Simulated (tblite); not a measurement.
C4H4F2 (charge +1): energy and gradient calculation

The run: energy and gradient calculation of C4H4F2, charge +1, multiplicity 2. Method and program: GFN2-xTB, R-SCC (tblite 0.8.0).

The geometry is that of the parent species in another charge or spin state. The geometry comes from this level: PBE0-D4/def2-TZVP.

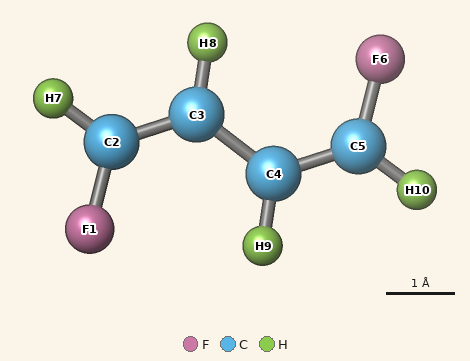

*The input geometry (ball-and-stick view, seen on its broad side; atoms are numbered from 1 in the order of the input).*

Bond lengths as drawn: C–C 1.33 to 1.44 Å, C–F 1.34 Å and C–H 1.08 Å.

Input file (script.py)
```python
import json
import numpy as np
from ase.io import read
from tblite.ase import TBLite
from ase.units import Hartree
from ase.units import Debye

atoms = read("start.xyz")
start = atoms.get_positions()

atoms.calc = TBLite(method="GFN2-xTB", charge=1, multiplicity=2, accuracy=0.1)
print(f"Energy: {atoms.get_potential_energy() / Hartree:.6f} Eh")
print(f"Dipole: {np.linalg.norm(atoms.get_dipole_moment()) / Debye:.4f} D")
print("Charges:", np.round(atoms.get_charges(), 4))
print("Forces (eV/angstrom):")
for a, F in zip(atoms, atoms.get_forces()):
    print(f"{a.symbol:<2} {F[0]:11.6f} {F[1]:11.6f} {F[2]:11.6f}")
json.dump(dict(energy=atoms.get_potential_energy(), forces=atoms.get_forces().tolist(), dipole=atoms.get_dipole_moment().tolist(), charges=atoms.get_charges().tolist(),
               symbols=atoms.get_chemical_symbols(), start=start.tolist(), final=atoms.positions.tolist()), open("results.json", "w"))
```

File start.xyz
```
10

F      1.945000    -1.258400     0.915000
C      1.434900    -0.040700     1.126000
C      0.352300     0.391600     0.491200
C     -0.387200    -0.379400    -0.478600
C     -1.469900     0.052700    -1.113300
F     -1.980000     1.270500    -0.902300
H      2.000700     0.524600     1.855700
H      0.016000     1.393000     0.730000
H     -0.050800    -1.380800    -0.717500
H     -2.035800    -0.512500    -1.842800
```

Machine: 1 thread of Intel Xeon @ 2.70GHz, 189 GiB of memory available, shared host.

Command:
```bash
python script.py
```

Log
```
------------------------------------------------------------
  cycle        total energy    energy error   density error
------------------------------------------------------------
      1     -19.39361602316  -1.9610415E+01   2.2332783E-01
      2     -19.46010256901  -6.6486546E-02   1.2004894E-01
      3     -19.46575603473  -5.6534657E-03   6.9890779E-02
      4     -19.48212079632  -1.6364762E-02   1.2429010E-02
      5     -19.48245296091  -3.3216458E-04   3.4928319E-03
      6     -19.48247098334  -1.8022429E-05   9.6373226E-04
      7     -19.48247247122  -1.4878878E-06   4.7372453E-04
      8     -19.48247366541  -1.1941890E-06   6.5712927E-05
      9     -19.48247366460   8.1540819E-10   4.3271779E-05
     10     -19.48247368464  -2.0044592E-08   1.1766198E-05
     11     -19.48247368546  -8.1603346E-10   2.6160874E-06
     12     -19.48247368546  -6.3167249E-12   1.0533941E-06
------------------------------------------------------------

 total:                                   0.004 sec
Energy: -19.482474 Eh
Dipole: 0.0935 D
Charges: [-0.0459  0.1933  0.0209  0.0209  0.1933 -0.0459  0.1694  0.1623  0.1623
  0.1694]
Forces (eV/angstrom):
F    -0.605261    1.350874    0.203344
C     2.367049   -2.183261    0.764631
C    -2.198052    0.288916   -1.585176
C     2.199740   -0.291285    1.584745
C    -2.366903    2.188772   -0.761956
F     0.605769   -1.352812   -0.203549
H     0.103919    0.044518    0.104268
H    -0.131055    0.081475   -0.061868
H     0.130551   -0.080150    0.062555
H    -0.105757   -0.047046   -0.106993
```

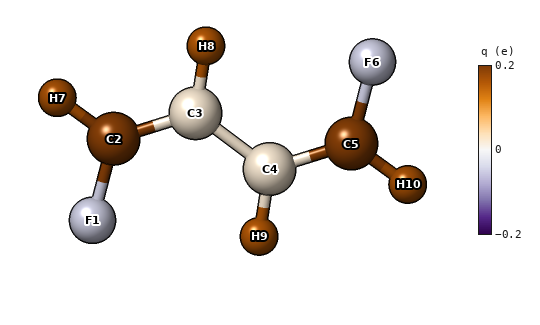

*Mulliken charges, as the colour of each atom (ball-and-stick view, seen at a tilt; atoms are numbered from 1 in the order of the input).*

By element: F −0.05, C +0.02 to +0.19 and H +0.16 to +0.17 e.

Results in brief

- outcome: converged
- total energy: −19.482474 hartree
- largest force: 3.313 eV/Å
- wall time: 0.81 s
- peak memory: 0.087 GiB

Remarks

The record of the run, not the program, notes: no spin polarisation.
